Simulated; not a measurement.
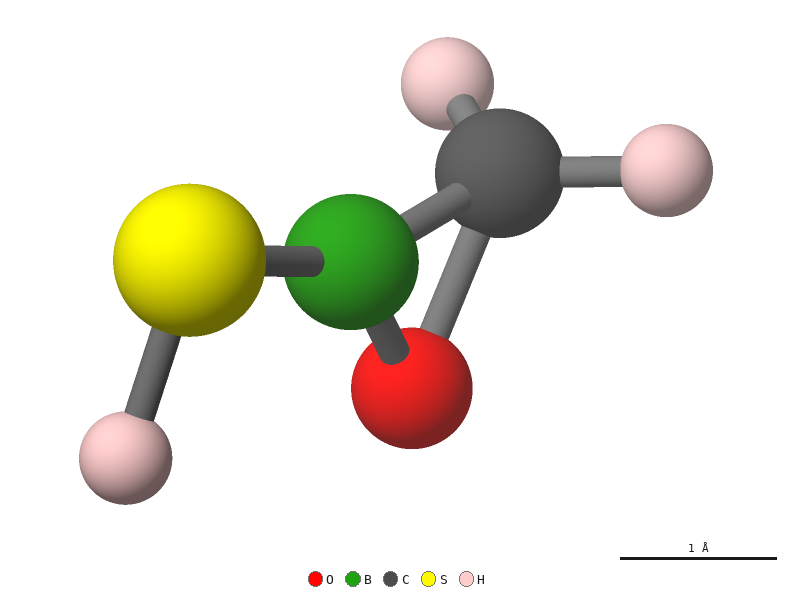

A ball-and-stick model of a molecule. Every bond is drawn as one stick, whatever its order.

Computed geometry: PBE0-D4/def2-TZVP optimisation. No frequency run is at hand to confirm it as a minimum.

Q: Which formula does it have?

A: CH3BOS, 7 atoms: 1 carbon, 3 hydrogen, 1 boron, 1 oxygen and 1 sulfur.

Q: How many bonds of each kind are drawn?

A: 2 C–H, 1 B–O, 1 C–B, 1 S–H, 1 C–O, 1 B–S. Sticks follow a distance rule.

Q: How many atoms are distinct by symmetry?

A: 6: 1 O, 1 B, 1 C, 1 S, 1 H, 2 H.

Q: Which point group does it belong to?

A: Cs.

Timing: the PBE0-D4/def2-TZVP run behind this (7 atoms in its input) took 18 s (wall time) on 2 threads of Arm Neoverse V2. The host was shared with other jobs. The program was a development build.
